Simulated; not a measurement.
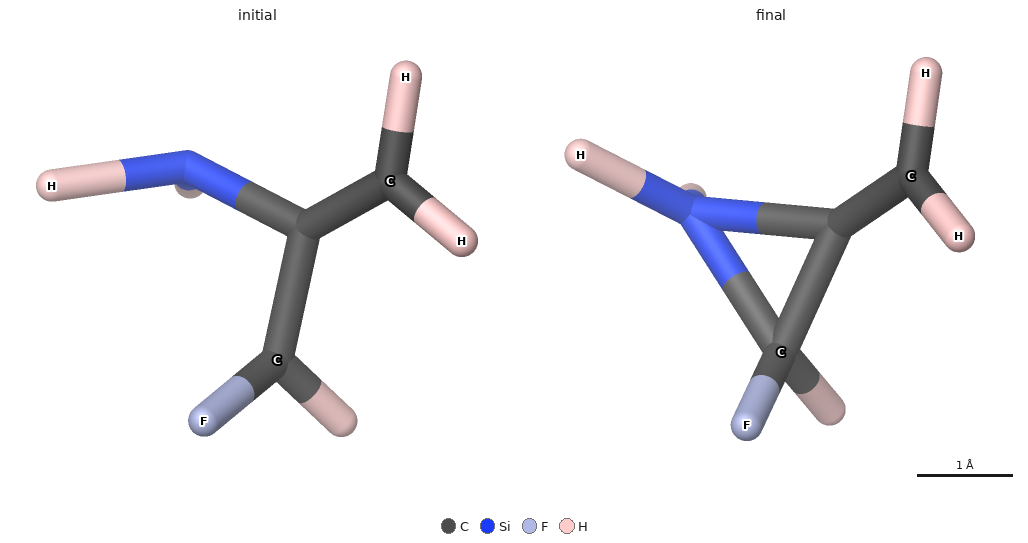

The structure of C3H5FSi before (left) and after (right) a relaxation, at one scale.

Style: stick. Shown from a free direction.

The run was meant to prepare an end point of a later path (torsion) calculation, from a guessed geometry; whether the relaxed structure still is that end point isn't judged here.

All numbers below come from an electronic-structure code, RKS r2SCANh-D4/def2-SVP. Set-up: no spin polarisation; force threshold 0.015 eV/Å; at most 40 steps.

What changed between the two?

The Si atom moves most after the best rigid fit: 0.49 Å. By element the largest moves are Si 0.49 Å, H 0.46 Å, F 0.30 Å, C 0.20 Å. Among the contacts that change: C–Si 2.354 → 1.903 Å, C–Si 1.698 → 1.841 Å, C–F 1.449 → 1.366 Å, C–H 1.024 → 1.103 Å. Bond angles that change, for instance: Si–C–C 96.3° → 68.9°, C–C–Si 134.7° → 147.0°, C–C–H 122.6° → 114.9°. The energy falls by 46.8 kcal/mol in 15 accepted moves (19 points after the start). Largest force component: 5.5 eV/Å at the start, 0.007 eV/Å at the end. The line search rejected the trial steps at points 4, 10, 12, 18 of the run, counted from 0. The run took 70 s on 2 threads of Arm Neoverse V2, with other jobs on the host, peak memory 0.23 GiB.
